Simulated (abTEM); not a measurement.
# Co along [001]: contrast against defocus

Co (space group P6₃/mmc, No. 194), a = 2.503 Å and c = 4.059 Å. Simulated picture (abTEM, multislice) for a parallel beam of 200 keV electrons through 20 Å of crystal, with a spherical aberration of 2.0 µm and a 35 mrad aperture. Underfocus counts as positive. On the right, the intensity at the marked columns in five pictures at separate settings of the focus.

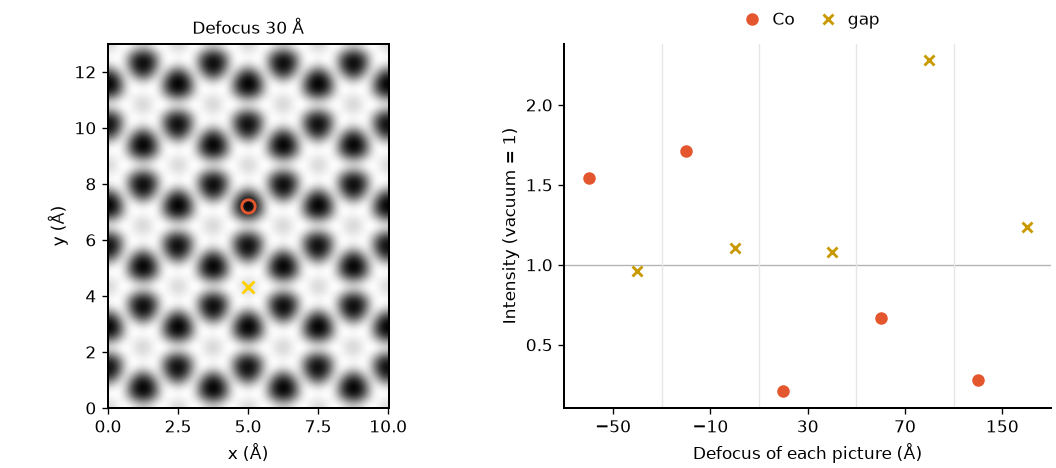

The Co column is dark at a defocus of 30 Å (0.21 of the vacuum level) and bright at −10 Å (1.71). So a spot's brightness alone doesn't tell whether an atom sits there. In the picture shown, the darkest of these places is the Co column (0.21) and the brightest the gap (1.08).

The run (abTEM, HRTEM image, Co) took 4.3 s on 1 thread of Arm Neoverse V1, shared host.
